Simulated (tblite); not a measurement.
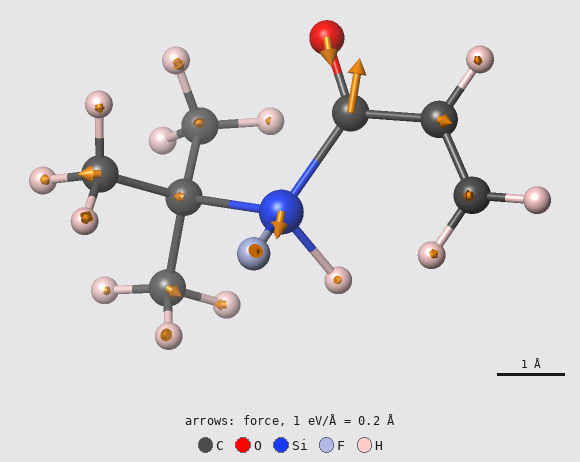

Starting geometry of C7H13FOSi with the computed forces as orange arrows. A ball-and-stick model, seen at a tilt.

The calculation used tblite, GFN2-xTB geometry optimisation, gas phase. 

**What follows when this structure is relaxed?**

It isn't relaxed: the largest force vector, on a C atom, is 4.21 eV/Å. The final displacements have little in common with the starting forces (cosine between the two patterns 0.10). Over 167 geometry steps the energy falls by 72.6 kJ/mol. The atom that moves furthest after the best rigid fit is an H atom (1.21 Å). By element the largest moves are H 1.21 Å, F 1.06 Å, Si 0.58 Å, C 0.57 Å, O 0.32 Å. Among the contacts that change: C–Si 1.829 → 1.931 Å, F–Si 1.678 → 1.627 Å, C–Si 1.864 → 1.910 Å, C–O 1.258 → 1.218 Å. Among the angles between lasting bonds that change: C–Si–H 105.6° → 114.3°, C–Si–H 105.3° → 112.1°, C–Si–F 113.2° → 106.6°. Among other motions, groups turn about C–Si by about 30°, C–C by about 30°, C–Si by about 20°. The run took 1.5 s on 1 thread of Arm Neoverse V2, on a shared host.
